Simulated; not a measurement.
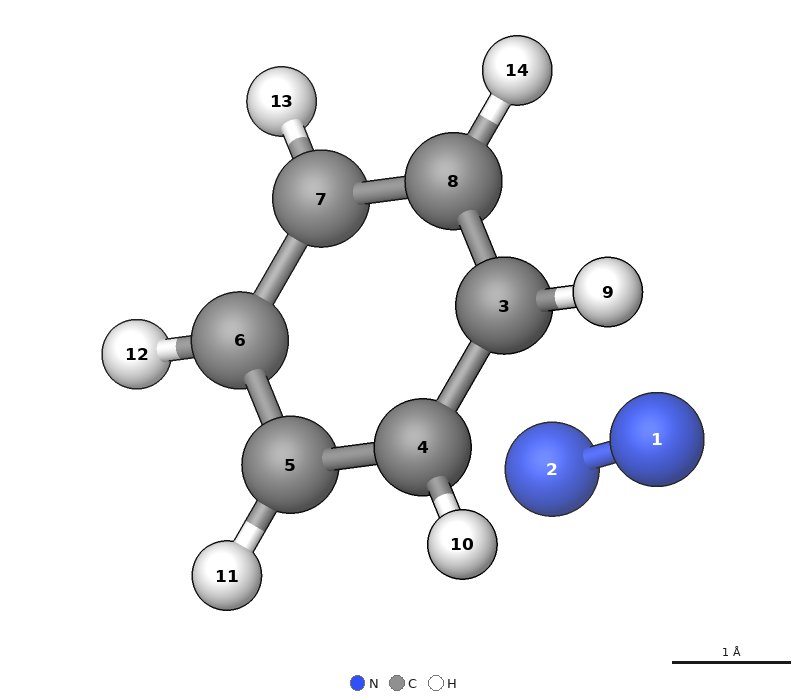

The atoms are numbered. The computed structure is the end point of a PBE0-D4/def2-TZVP optimisation. No frequency run is at hand to confirm it as a minimum.

Describe the coordination of atom 4.

C4 has 3 neighbours (C3 at 1.39, C5 at 1.39, H10 at 1.08 Å); the arrangement is trigonal planar.

Describe the coordination of atom 3.

C3 has 3 neighbours (C4 at 1.39, C8 at 1.39, H9 at 1.08 Å); the arrangement is trigonal planar.

What is the geometry at C5?

C5 has 3 neighbours (C4 at 1.39, C6 at 1.39, H11 at 1.08 Å); the arrangement is trigonal planar.

What is the dihedral angle C4–C3–C8–C7?

0° in size, that is syn (eclipsed).

Run time: the PBE0-D4/def2-TZVP relaxation behind this took 13 s (wall time) on one NVIDIA H100 GPU, with 2 threads of AMD EPYC 7R13. Shared host and GPU; development build.
